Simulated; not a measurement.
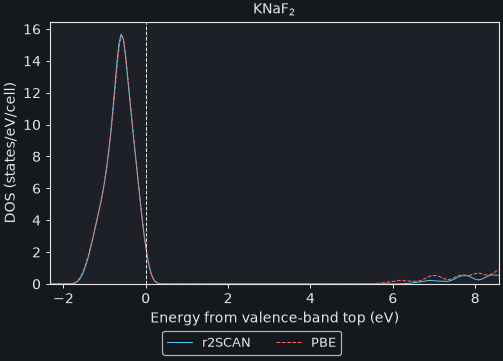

Total densities of states of KNaF₂, space group Cmmm (No. 65), 4 atoms in the cell, shear (xy) strain +5.6%, by two methods on the same cell. The curves are built from the levels of the k mesh with Gaussians 0.3 eV wide, which also blur the band edges. Each is counted from its own valence-band top.

> How do the methods compare?

r2SCAN gives a gap of 6.31 eV and PBE gives a gap of 5.58 eV.

Settings. r2SCAN: DFT, r2SCAN, plane waves, PAW, no spin polarisation, 8×8×6 k mesh, 500 eV cutoff. PBE: DFT, PBE, plane waves, PAW, no spin polarisation, 8×8×6 k mesh, 420 eV cutoff.

Wall time of the runs with 4 atoms in the input: PBE single point, 6.1 s; r2SCAN single point, 12 s. They ran on 4 threads (processor not recorded). Each time covers all that its run computed. The program was a development build.
